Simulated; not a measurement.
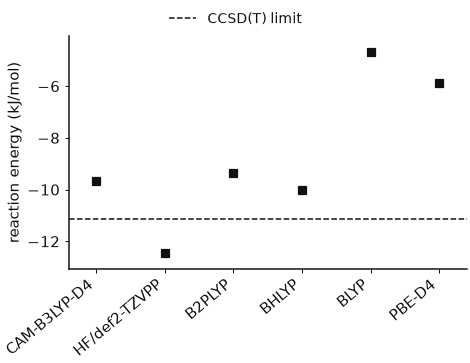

Electronic reaction energy of CH₄OZn (O[CH2][ZnH]) + C₂H₆O (COC) → C₂H₆OZn (CO[CH2][ZnH]) + CH₄O (CO) (SMILES in brackets) at several levels (functionals in def2-TZVPP unless a basis is named), isolated molecules at PBE0-D4 triple-zeta geometries, minima by their frequencies, no zero-point or thermal terms. The line is frozen-core CCSD(T) at the basis limit (MP2 extrapolated from triple and quadruple zeta, plus CCSD(T) less MP2 in a smaller set). Choice of cores on heavy atoms: Zn/Cu 3s3p. B2PLYP holds a correlation term that converges slowly with the basis, so part of the distance to the limit is basis error. No dispersion term is added to B2PLYP, BHLYP and BLYP.

> What do zero-point energy and temperature add?

Zero-point change −0.9 kJ/mol; at 298.15 K and 1 bar the CCSD(T) limit plus thermal terms gives an enthalpy of reaction of −11.5 and a free energy of −12.7 kJ/mol (harmonic PBE0-D4 modes, ideal gas).

> What range do the values span, the line included?

From −12.4 kJ/mol (HF/def2-TZVPP) to −4.7 kJ/mol (BLYP).

Caveats: no scalar relativity up to krypton; one conformer of each flexible molecule.
